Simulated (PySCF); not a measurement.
# MnF₆: ligand-field states

Wanted: ligand-field states for MnF₆.

Computed with PySCF 2.14.0 and routines of our own; the level stands in each step. Atoms count from 0.

## (1) The system as given

7 atoms, charge 0, states of the metal's open shell are computed; geometry from: model geometry, bond lengths from ionic radii.

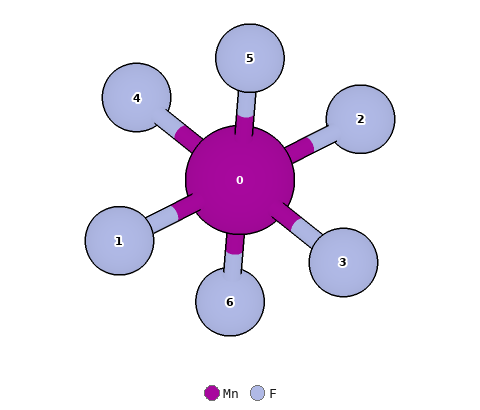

The starting geometry (manganese purple, fluorine light blue); sticks join atoms by distance alone.

## (2) Ligand-field states: state-averaged CASSCF

Job settings and geometry (Å):

```
{"job": {"kind": "lf", "basis": {"metal": "x2c-TZVPall", "ligand": "x2c-SVPall"}, "nevpt": true}, "charge": 0, "metal": "Mn", "open_shell": "d1"}
Mn     0.000000     0.000000     0.000000
F      0.000000     0.000000     1.675000
F      0.000000     0.000000    -1.675000
F      1.675000     0.000000     0.000000
F     -1.675000     0.000000     0.000000
F      0.000000     1.675000     0.000000
F     -0.000000    -1.675000     0.000000
```

Level: state-averaged CASSCF of the metal d shell, SC-NEVPT2 on the averaged canonical orbitals, state-interaction spin-orbit coupling.

On the command line:

```bash
OMP_NUM_THREADS=1 python lf_run.py task.json out
```

One launch serves the whole session: the jobs run in the order shown.

The program printed:

```text
basis functions 132, electrons 79, active (1e, 5o)
stage 1: DIIS on the effective Fock matrix, level shift 0.30
cycle   1  E = -1749.1655073605  dE = -1.749e+03  max|g| = 1.989e+00
cycle   2  E = -1750.9495150699  dE = -1.784e+00  max|g| = 8.969e-01
cycle   3  E = -1750.5696092694  dE =  3.799e-01  max|g| = 1.543e+00
cycle   4  E = -1749.1016151109  dE =  1.468e+00  max|g| = 1.967e+00
cycle   5  E = -1750.9041991944  dE = -1.803e+00  max|g| = 7.917e-01
cycle   6  E = -1749.6124584550  dE =  1.292e+00  max|g| = 1.723e+00
cycle   7  E = -1750.6733487558  dE = -1.061e+00  max|g| = 8.748e-01
cycle   8  E = -1749.1898530170  dE =  1.483e+00  max|g| = 1.751e+00
cycle   9  E = -1750.6646984497  dE = -1.475e+00  max|g| = 9.645e-01
cycle  10  E = -1750.7894074754  dE = -1.247e-01  max|g| = 9.240e-01
cycle  11  E = -1749.4506768067  dE =  1.339e+00  max|g| = 2.039e+00
cycle  12  E = -1750.7996827411  dE = -1.349e+00  max|g| = 7.665e-01
cycle  13  E = -1748.9618131979  dE =  1.838e+00  max|g| = 2.449e+00
cycle  14  E = -1751.0134454702  dE = -2.052e+00  max|g| = 4.060e-01
cycle  15  E = -1750.3660469986  dE =  6.474e-01  max|g| = 1.301e+00
stage 2: quasi-Newton rotations from the point of smallest gradient
cycle  17  E = -1751.1250665600  dE = -1.116e-01  max|g| = 5.712e-01
cycle  18  E = -1751.6118409352  dE = -4.868e-01  max|g| = 8.080e-01
cycle  20  E = -1752.3621088475  dE = -7.503e-01  max|g| = 1.145e+00
cycle  21  E = -1753.0511012778  dE = -6.890e-01  max|g| = 4.085e-01
cycle  23  E = -1753.1339768503  dE = -8.288e-02  max|g| = 8.506e-01
cycle  24  E = -1753.2967967224  dE = -1.628e-01  max|g| = 2.281e-01
cycle  25  E = -1753.3315107292  dE = -3.471e-02  max|g| = 6.741e-02
cycle  26  E = -1753.3368923805  dE = -5.382e-03  max|g| = 7.031e-02
cycle  27  E = -1753.3388440124  dE = -1.952e-03  max|g| = 3.613e-02
cycle  28  E = -1753.3394631343  dE = -6.191e-04  max|g| = 2.680e-03
cycle  29  E = -1753.3394704861  dE = -7.352e-06  max|g| = 4.867e-04
cycle  30  E = -1753.3394708635  dE = -3.775e-07  max|g| = 1.604e-04
cycle  31  E = -1753.3394708882  dE = -2.464e-08  max|g| = 3.532e-05
cycle  32  E = -1753.3394708892  dE = -9.782e-10  max|g| = 8.234e-06
converged average energy = -1753.3394708892

 mult deg   label        CASSCF/cm-1   NEVPT2/cm-1
   2   3   2T2g                0.0           0.0
   2   2   2Eg             34564.0       36093.1

spin-orbit levels / cm-1
      0.00  x2  2T2g 1.00
      0.01  x2  2T2g 1.00
    553.22  x2  2T2g 1.00
  36283.16  x2  2Eg 1.00
  36283.20  x2  2Eg 1.00
```

It took 11 s on 1 thread of Arm Neoverse V2, shared host; peak memory 0.3 GiB.

Warnings kept with the result: strongly covalent, metal-shell active space is small for this complex.

Key values:

| quantity | value |
| --- | --- |
| spin-orbit constant ζ | 303 cm⁻¹ |

Powder susceptibility:

| T (K) | χT (cm³ K/mol) | μ(eff) |
| --- | --- | --- |
| 2 | 0.004 | 0.18 |
| 5 | 0.007 | 0.23 |
| 10 | 0.011 | 0.30 |
| 20 | 0.020 | 0.40 |
| 30 | 0.029 | 0.48 |
| 50 | 0.046 | 0.61 |
| 75 | 0.068 | 0.74 |
| 100 | 0.090 | 0.85 |
| 150 | 0.133 | 1.03 |
| 200 | 0.175 | 1.19 |
| 250 | 0.214 | 1.31 |
| 300 | 0.249 | 1.41 |

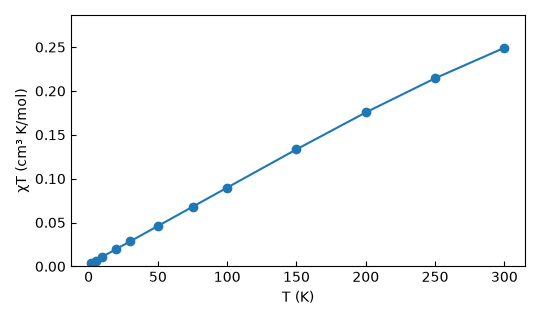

χT against temperature.

## (3) Ligand-field states: state-averaged CASSCF (axial bond length × 0.9)

Job settings and geometry (Å):

```
{"job": {"kind": "lf", "basis": {"metal": "x2c-TZVPall", "ligand": "x2c-SVPall"}, "nevpt": true, "reuse": true}, "charge": 0, "metal": "Mn", "open_shell": "d1"}
Mn     0.000000     0.000000     0.000000
F      0.000000     0.000000     1.507500
F      0.000000     0.000000    -1.507500
F      1.675000     0.000000     0.000000
F     -1.675000     0.000000     0.000000
F      0.000000     1.675000     0.000000
F     -0.000000    -1.675000     0.000000
```

Level: state-averaged CASSCF of the metal d shell, SC-NEVPT2 on the averaged canonical orbitals, state-interaction spin-orbit coupling.

The program printed:

```text
basis functions 132, electrons 79, active (1e, 5o)
start from the orbitals of the previous structure
stage 1: DIIS on the effective Fock matrix, level shift 0.30
cycle   1  E = -1748.4803860861  dE = -1.748e+03  max|g| = 4.909e+00
cycle   2  E = -1750.6492049537  dE = -2.169e+00  max|g| = 2.094e+00
cycle   3  E = -1750.5656506618  dE =  8.355e-02  max|g| = 1.763e+00
cycle   4  E = -1751.6485523708  dE = -1.083e+00  max|g| = 1.969e+00
cycle   5  E = -1752.3121510326  dE = -6.636e-01  max|g| = 1.263e+00
cycle   6  E = -1752.6406754953  dE = -3.285e-01  max|g| = 6.478e-01
cycle   7  E = -1752.8274014968  dE = -1.867e-01  max|g| = 1.232e-01
cycle   8  E = -1752.8330287194  dE = -5.627e-03  max|g| = 1.440e-01
cycle   9  E = -1752.8417451983  dE = -8.716e-03  max|g| = 5.439e-02
cycle  10  E = -1752.7868738089  dE =  5.487e-02  max|g| = 2.960e-01
...
cycle  49  E = -1753.2935678594  dE = -3.531e-05  max|g| = 1.119e-03
cycle  50  E = -1753.2935763255  dE = -8.466e-06  max|g| = 8.008e-04
cycle  51  E = -1753.2935783971  dE = -2.072e-06  max|g| = 3.797e-04
cycle  52  E = -1753.2935794240  dE = -1.027e-06  max|g| = 2.006e-04
cycle  53  E = -1753.2935797767  dE = -3.528e-07  max|g| = 1.298e-04
cycle  54  E = -1753.2935798842  dE = -1.075e-07  max|g| = 7.271e-05
cycle  55  E = -1753.2935799194  dE = -3.516e-08  max|g| = 2.724e-05
cycle  56  E = -1753.2935799263  dE = -6.882e-09  max|g| = 2.395e-05
cycle  57  E = -1753.2935799288  dE = -2.503e-09  max|g| = 2.231e-05
cycle  58  E = -1753.2935799294  dE = -6.034e-10  max|g| = 3.077e-05
cycle  59  E = -1753.2935799299  dE = -4.873e-10  max|g| = 5.914e-06
converged average energy = -1753.2935799299

 mult deg   label        CASSCF/cm-1   NEVPT2/cm-1
   2   1   2B2g                0.0           0.0
   2   2   2Eg              2379.8        3019.5
   2   1   2B1g            34890.0       36659.1
   2   1   2A1g            44858.3       47898.1

spin-orbit levels / cm-1
      0.00  x2  2B2g 0.99
   2845.97  x2  2Eg 1.00
   3253.42  x2  2Eg 0.99
  36684.94  x2  2B1g 1.00
  47923.39  x2  2A1g 1.00
```

It took 13 s on 1 thread of Arm Neoverse V2, shared host; peak memory 0.3 GiB.

Warnings kept with the result: strongly covalent, metal-shell active space is small for this complex.

From this job:

| quantity | value |
| --- | --- |
| spin-orbit constant ζ | 309 cm⁻¹ |

Powder susceptibility:

| T (K) | χT (cm³ K/mol) | μ(eff) |
| --- | --- | --- |
| 2 | 0.320 | 1.60 |
| 20 | 0.322 | 1.60 |
| 100 | 0.329 | 1.62 |
| 300 | 0.347 | 1.67 |

## (4) Ligand-field states: state-averaged CASSCF (axial bond length × 0.95)

Settings changed since step 3:

```diff
@@ -2,4 +2,4 @@
 Mn     0.000000     0.000000     0.000000
-F      0.000000     0.000000     1.507500
-F      0.000000     0.000000    -1.507500
+F      0.000000     0.000000     1.591300
+F      0.000000     0.000000    -1.591300
 F      1.675000     0.000000     0.000000
```

With the program's defaults for keys left out, this is: state-averaged CASSCF of the metal d shell, SC-NEVPT2 on the averaged canonical orbitals, state-interaction spin-orbit coupling.

The program printed:

```text
basis functions 132, electrons 79, active (1e, 5o)
start from the orbitals of the previous structure
stage 1: DIIS on the effective Fock matrix, level shift 0.30
cycle   1  E = -1751.4700773694  dE = -1.751e+03  max|g| = 4.848e+00
cycle   2  E = -1753.2709877871  dE = -1.801e+00  max|g| = 3.015e-01
cycle   3  E = -1753.2106172317  dE =  6.037e-02  max|g| = 6.227e-01
cycle   4  E = -1752.9868868100  dE =  2.237e-01  max|g| = 9.388e-01
cycle   5  E = -1751.9305636937  dE =  1.056e+00  max|g| = 1.990e+00
cycle   6  E = -1750.1914660271  dE =  1.739e+00  max|g| = 3.287e+00
cycle   7  E = -1748.7953841057  dE =  1.396e+00  max|g| = 4.122e+00
cycle   8  E = -1748.2262704927  dE =  5.691e-01  max|g| = 4.407e+00
cycle   9  E = -1748.0141054975  dE =  2.122e-01  max|g| = 4.485e+00
cycle  10  E = -1747.8751765129  dE =  1.389e-01  max|g| = 4.520e+00
cycle  11  E = -1747.7488149140  dE =  1.264e-01  max|g| = 4.566e+00
cycle  12  E = -1747.6477053551  dE =  1.011e-01  max|g| = 4.588e+00
cycle  13  E = -1747.5897132314  dE =  5.799e-02  max|g| = 4.577e+00
cycle  14  E = -1747.1020861277  dE =  4.876e-01  max|g| = 4.544e+00
cycle  15  E = -1747.9135244774  dE = -8.114e-01  max|g| = 3.864e+00
stage 2: quasi-Newton rotations from the point of smallest gradient
cycle  17  E = -1753.2886189018  dE = -1.763e-02  max|g| = 3.741e-01
cycle  18  E = -1753.3218908866  dE = -3.327e-02  max|g| = 1.188e-01
cycle  19  E = -1753.3287625990  dE = -6.872e-03  max|g| = 3.975e-02
cycle  20  E = -1753.3298689746  dE = -1.106e-03  max|g| = 1.211e-02
cycle  21  E = -1753.3299769479  dE = -1.080e-04  max|g| = 2.338e-03
cycle  22  E = -1753.3299839739  dE = -7.026e-06  max|g| = 1.380e-03
cycle  23  E = -1753.3299876033  dE = -3.629e-06  max|g| = 6.658e-04
cycle  24  E = -1753.3299885950  dE = -9.917e-07  max|g| = 3.028e-04
cycle  25  E = -1753.3299886598  dE = -6.473e-08  max|g| = 8.854e-05
cycle  26  E = -1753.3299886684  dE = -8.611e-09  max|g| = 4.456e-05
cycle  27  E = -1753.3299886712  dE = -2.812e-09  max|g| = 2.495e-05
cycle  28  E = -1753.3299886721  dE = -9.313e-10  max|g| = 1.102e-05
cycle  29  E = -1753.3299886723  dE = -1.521e-10  max|g| = 5.072e-06
converged average energy = -1753.3299886723

 mult deg   label        CASSCF/cm-1   NEVPT2/cm-1
   2   1   2B2g                0.0           0.0
   2   2   2Eg               769.8        1112.1
   2   1   2B1g            34812.3       36259.8
   2   1   2A1g            38665.3       41286.2

spin-orbit levels / cm-1
      0.00  x2  2B2g 0.96 2Eg 0.04
    972.53  x2  2Eg 1.00
   1399.74  x2  2Eg 0.96 2B2g 0.04
  36314.84  x2  2B1g 1.00
  41340.95  x2  2A1g 1.00
```

Run time: 6.2 s. Hardware: 1 thread of Arm Neoverse V2, shared host; peak memory 0.3 GiB.

Warnings kept with the result: strongly covalent, metal-shell active space is small for this complex.

From this job:

| quantity | value |
| --- | --- |
| spin-orbit constant ζ | 306 cm⁻¹ |

Powder susceptibility:

| T (K) | χT (cm³ K/mol) | μ(eff) |
| --- | --- | --- |
| 2 | 0.234 | 1.37 |
| 20 | 0.239 | 1.38 |
| 100 | 0.259 | 1.44 |
| 300 | 0.307 | 1.57 |

## (5) Ligand-field states: state-averaged CASSCF (axial bond length × 1.05)

Settings changed since step 4:

```diff
@@ -2,4 +2,4 @@
 Mn     0.000000     0.000000     0.000000
-F      0.000000     0.000000     1.591300
-F      0.000000     0.000000    -1.591300
+F      0.000000     0.000000     1.758800
+F      0.000000     0.000000    -1.758800
 F      1.675000     0.000000     0.000000
```

Level: state-averaged CASSCF of the metal d shell, SC-NEVPT2 on the averaged canonical orbitals, state-interaction spin-orbit coupling.

The program printed:

```text
basis functions 132, electrons 79, active (1e, 5o)
start from the orbitals of the previous structure
stage 1: DIIS on the effective Fock matrix, level shift 0.30
cycle   1  E = -1749.9775820572  dE = -1.750e+03  max|g| = 4.635e+00
cycle   2  E = -1753.0771562382  dE = -3.100e+00  max|g| = 6.711e-01
cycle   3  E = -1752.5828949392  dE =  4.943e-01  max|g| = 1.354e+00
cycle   4  E = -1752.8817476307  dE = -2.989e-01  max|g| = 9.460e-01
cycle   5  E = -1750.8698051610  dE =  2.012e+00  max|g| = 2.876e+00
cycle   6  E = -1748.8843598050  dE =  1.985e+00  max|g| = 3.800e+00
cycle   7  E = -1748.7778649887  dE =  1.065e-01  max|g| = 4.048e+00
cycle   8  E = -1749.0469438889  dE = -2.691e-01  max|g| = 3.933e+00
cycle   9  E = -1749.1360584971  dE = -8.911e-02  max|g| = 3.855e+00
cycle  10  E = -1749.4178896898  dE = -2.818e-01  max|g| = 3.632e+00
...
cycle  30  E = -1753.3337141183  dE = -2.904e-05  max|g| = 1.353e-03
cycle  31  E = -1753.3337169577  dE = -2.839e-06  max|g| = 1.574e-03
cycle  32  E = -1753.3337226761  dE = -5.718e-06  max|g| = 3.921e-04
cycle  33  E = -1753.3337228773  dE = -2.012e-07  max|g| = 5.838e-04
cycle  34  E = -1753.3337234663  dE = -5.890e-07  max|g| = 4.345e-04
cycle  36  E = -1753.3337235969  dE = -1.306e-07  max|g| = 1.773e-04
cycle  37  E = -1753.3337236559  dE = -5.904e-08  max|g| = 8.150e-05
cycle  38  E = -1753.3337236686  dE = -1.265e-08  max|g| = 5.764e-05
cycle  39  E = -1753.3337236721  dE = -3.560e-09  max|g| = 1.405e-05
cycle  40  E = -1753.3337236729  dE = -7.501e-10  max|g| = 1.230e-05
cycle  41  E = -1753.3337236730  dE = -1.526e-10  max|g| = 4.164e-06
converged average energy = -1753.3337236730

 mult deg   label        CASSCF/cm-1   NEVPT2/cm-1
   2   2   2Eg                 0.0           0.0
   2   1   2B2g              173.9         692.5
   2   1   2A1g            32417.3       32203.0
   2   1   2B1g            34344.0       36893.4

spin-orbit levels / cm-1
      0.00  x2  2Eg 1.00
    249.64  x2  2Eg 0.85 2B2g 0.15
    983.70  x2  2B2g 0.85 2Eg 0.15
  32389.13  x2  2A1g 1.00
  37079.33  x2  2B1g 1.00
```

Run time: 8.8 s. Hardware: 1 thread of Arm Neoverse V2, shared host; peak memory 0.3 GiB.

Warnings kept with the result: an active orbital is not mainly the metal shell.

An active orbital is only 57 % metal, under the run's own bar for a metal shell, so levels, ζ, ground spin and magnetism of this run may not be those of the metal's shell and are not read here.

## (6) Ligand-field states: state-averaged CASSCF (axial bond length × 1.1)

Settings changed since step 5:

```diff
@@ -2,4 +2,4 @@
 Mn     0.000000     0.000000     0.000000
-F      0.000000     0.000000     1.758800
-F      0.000000     0.000000    -1.758800
+F      0.000000     0.000000     1.842500
+F      0.000000     0.000000    -1.842500
 F      1.675000     0.000000     0.000000
```

Level: state-averaged CASSCF of the metal d shell, SC-NEVPT2 on the averaged canonical orbitals, state-interaction spin-orbit coupling.

The program printed:

```text
basis functions 132, electrons 79, active (1e, 5o)
start from the orbitals of the previous structure
stage 1: DIIS on the effective Fock matrix, level shift 0.30
cycle   1  E = -1752.7821865078  dE = -1.753e+03  max|g| = 2.297e+00
cycle   2  E = -1753.2996752981  dE = -5.175e-01  max|g| = 1.699e-01
cycle   3  E = -1753.2960747869  dE =  3.601e-03  max|g| = 2.283e-01
cycle   4  E = -1752.4728356768  dE =  8.232e-01  max|g| = 6.257e-01
cycle   5  E = -1751.5198865763  dE =  9.529e-01  max|g| = 1.673e+00
cycle   6  E = -1748.5970630766  dE =  2.923e+00  max|g| = 3.249e+00
cycle   7  E = -1746.5715473385  dE =  2.026e+00  max|g| = 4.197e+00
cycle   8  E = -1746.5094376057  dE =  6.211e-02  max|g| = 4.485e+00
cycle   9  E = -1746.5208667609  dE = -1.143e-02  max|g| = 4.454e+00
cycle  10  E = -1745.9517482880  dE =  5.691e-01  max|g| = 4.762e+00
cycle  11  E = -1745.7923507562  dE =  1.594e-01  max|g| = 4.936e+00
cycle  12  E = -1745.8577052751  dE = -6.535e-02  max|g| = 4.963e+00
cycle  13  E = -1745.9745280366  dE = -1.168e-01  max|g| = 4.935e+00
cycle  14  E = -1745.9220207984  dE =  5.251e-02  max|g| = 4.625e+00
cycle  15  E = -1749.3395823055  dE = -3.418e+00  max|g| = 3.602e+00
stage 2: quasi-Newton rotations from the point of smallest gradient
cycle  17  E = -1753.3146058291  dE = -1.493e-02  max|g| = 1.203e-01
cycle  19  E = -1753.3185742331  dE = -3.968e-03  max|g| = 4.676e-02
cycle  20  E = -1753.3195592804  dE = -9.850e-04  max|g| = 2.048e-02
cycle  21  E = -1753.3197739229  dE = -2.146e-04  max|g| = 9.462e-03
cycle  22  E = -1753.3198583183  dE = -8.440e-05  max|g| = 3.948e-03
cycle  23  E = -1753.3199260382  dE = -6.772e-05  max|g| = 1.977e-03
cycle  24  E = -1753.3199295361  dE = -3.498e-06  max|g| = 8.486e-04
cycle  25  E = -1753.3199301608  dE = -6.246e-07  max|g| = 1.424e-04
cycle  26  E = -1753.3199302290  dE = -6.827e-08  max|g| = 1.124e-04
cycle  27  E = -1753.3199302526  dE = -2.359e-08  max|g| = 4.979e-05
cycle  28  E = -1753.3199302611  dE = -8.497e-09  max|g| = 2.986e-05
cycle  29  E = -1753.3199302632  dE = -2.113e-09  max|g| = 2.289e-05
cycle  30  E = -1753.3199302638  dE = -5.468e-10  max|g| = 7.958e-06
converged average energy = -1753.3199302638

 mult deg   label        CASSCF/cm-1   NEVPT2/cm-1
   2   2   2Eg                 0.0           0.0
   2   1   2B2g              -93.3        1205.8
   2   1   2A1g            31210.4       27639.9
   2   1   2B1g            33562.6       37750.7

spin-orbit levels / cm-1
      0.00  x2  2Eg 1.00
    289.74  x2  2Eg 0.94 2B2g 0.06
   1446.51  x2  2B2g 0.94 2Eg 0.06
  27822.91  x2  2A1g 1.00
  37933.25  x2  2B1g 1.00
```

Wall time 7.5 s (1 thread of Arm Neoverse V2, shared host); peak memory 0.3 GiB.

Warnings kept with the result: an active orbital is not mainly the metal shell.

An active orbital is only 52 % metal, under the run's own bar for a metal shell, so levels, ζ, ground spin and magnetism of this run may not be those of the metal's shell and are not read here.

## (7) Ligand-field states: state-averaged CASSCF (axial bond length × 1.2)

Settings changed since step 6:

```diff
@@ -2,4 +2,4 @@
 Mn     0.000000     0.000000     0.000000
-F      0.000000     0.000000     1.842500
-F      0.000000     0.000000    -1.842500
+F      0.000000     0.000000     2.010000
+F      0.000000     0.000000    -2.010000
 F      1.675000     0.000000     0.000000
```

Level: state-averaged CASSCF of the metal d shell, SC-NEVPT2 on the averaged canonical orbitals, state-interaction spin-orbit coupling.

The program printed:

```text
basis functions 132, electrons 79, active (1e, 5o)
start from the orbitals of the previous structure
stage 1: DIIS on the effective Fock matrix, level shift 0.30
cycle   1  E = -1752.2919332159  dE = -1.752e+03  max|g| = 3.055e+00
cycle   2  E = -1753.2268869467  dE = -9.350e-01  max|g| = 3.086e-01
cycle   3  E = -1753.1821231746  dE =  4.476e-02  max|g| = 5.229e-01
cycle   4  E = -1752.0987156073  dE =  1.083e+00  max|g| = 1.284e+00
cycle   5  E = -1750.3407724276  dE =  1.758e+00  max|g| = 2.391e+00
cycle   6  E = -1748.0158722815  dE =  2.325e+00  max|g| = 3.439e+00
cycle   7  E = -1746.1627123283  dE =  1.853e+00  max|g| = 4.198e+00
cycle   8  E = -1744.9925905737  dE =  1.170e+00  max|g| = 4.608e+00
cycle   9  E = -1743.9948348238  dE =  9.978e-01  max|g| = 4.867e+00
cycle  10  E = -1744.0142582074  dE = -1.942e-02  max|g| = 4.874e+00
cycle  11  E = -1744.3608944087  dE = -3.466e-01  max|g| = 4.803e+00
cycle  12  E = -1744.8826462062  dE = -5.218e-01  max|g| = 4.742e+00
cycle  13  E = -1745.4733830187  dE = -5.907e-01  max|g| = 4.723e+00
cycle  14  E = -1746.3581332845  dE = -8.848e-01  max|g| = 4.333e+00
cycle  15  E = -1750.5949806499  dE = -4.237e+00  max|g| = 2.728e+00
stage 2: quasi-Newton rotations from the point of smallest gradient
cycle  17  E = -1753.2469632061  dE = -2.008e-02  max|g| = 3.199e-01
cycle  18  E = -1753.2693495875  dE = -2.239e-02  max|g| = 1.575e-01
cycle  19  E = -1753.2814753023  dE = -1.213e-02  max|g| = 4.484e-02
cycle  20  E = -1753.2826664896  dE = -1.191e-03  max|g| = 1.832e-02
cycle  21  E = -1753.2830907192  dE = -4.242e-04  max|g| = 9.329e-03
cycle  22  E = -1753.2833395363  dE = -2.488e-04  max|g| = 5.331e-03
cycle  23  E = -1753.2833850711  dE = -4.553e-05  max|g| = 2.085e-03
cycle  24  E = -1753.2833916781  dE = -6.607e-06  max|g| = 5.596e-04
cycle  25  E = -1753.2833927631  dE = -1.085e-06  max|g| = 5.430e-04
cycle  26  E = -1753.2833930326  dE = -2.696e-07  max|g| = 2.470e-04
cycle  27  E = -1753.2833931262  dE = -9.355e-08  max|g| = 1.035e-04
cycle  28  E = -1753.2833931505  dE = -2.431e-08  max|g| = 4.594e-05
cycle  29  E = -1753.2833931532  dE = -2.670e-09  max|g| = 2.618e-05
cycle  30  E = -1753.2833931535  dE = -3.131e-10  max|g| = 1.850e-05
cycle  31  E = -1753.2833931537  dE = -2.278e-10  max|g| = 4.012e-06
converged average energy = -1753.2833931537

 mult deg   label        CASSCF/cm-1   NEVPT2/cm-1
   2   2   2Eg                 0.0           0.0
   2   1   2B2g            -1387.1        1422.7
   2   1   2A1g            29766.1       13275.9
   2   1   2B1g            31074.7       38829.1

spin-orbit levels / cm-1
      0.00  x2  2Eg 1.00
    292.32  x2  2Eg 0.96 2B2g 0.04
   1650.03  x2  2B2g 0.96 2Eg 0.04
  13458.42  x2  2A1g 1.00
  39008.85  x2  2B1g 1.00
```

It took 8 s on 1 thread of Arm Neoverse V2, shared host; peak memory 0.3 GiB.

Warnings kept with the result: an active orbital is not mainly the metal shell.

An active orbital is only 40 % metal, under the run's own bar for a metal shell, so levels, ζ, ground spin and magnetism of this run may not be those of the metal's shell and are not read here.

## (8) Ligand field across the series

From the NEVPT2 states (cm⁻¹; the spread is that of the fitted one-electron ligand-field levels):

| step | setting | ground state | next state | orbital spread | ζ | μ(eff), 300 K |
| --- | --- | --- | --- | --- | --- | --- |
| 2 | as given | 2T2g | 2Eg at 36093 | 36093 | 303 | 1.41 |
| 3 | axial bond length × 0.9 | 2B2g | 2Eg at 3020 | 47898 | 309 | 1.67 |
| 4 | axial bond length × 0.95 | 2B2g | 2Eg at 1112 | 41286 | 306 | 1.57 |

## (9) Outcome

| quantity | value |
| --- | --- |
| spin-orbit constant ζ (step 2, state-averaged CASSCF) | 303 cm⁻¹ |
| ground multiplicity, μ(eff) at 300 K (step 2, 6 donors at 1.68 Å) | 2, 1.41 μB |
| ground multiplicity, μ(eff) at 300 K (step 3, 6 donors at 1.51 to 1.68 Å) | 2, 1.67 μB |
| ground multiplicity, μ(eff) at 300 K (step 4, 6 donors at 1.59 to 1.68 Å) | 2, 1.57 μB |

In words: In step 2 ζ is 58 % of the free ion's 518 cm⁻¹: an effective value, diluted by mixing with the ligands. In step 2, χT goes from 0.00 at 2 K to 0.25 cm³ K/mol at 300 K, as higher levels fill or mix in. Steps 5, 6, 7 are set aside: its active space failed the test for the metal's shell. The spread of the ligand-field levels runs from 36093 cm⁻¹ (as given) to 47898 cm⁻¹ (axial bond length × 0.9); μ(eff) at 300 K: 1.41 to 1.67 μB. The bonding is strongly covalent, and an active space of the metal's shell alone is small for it, so these values are rough.
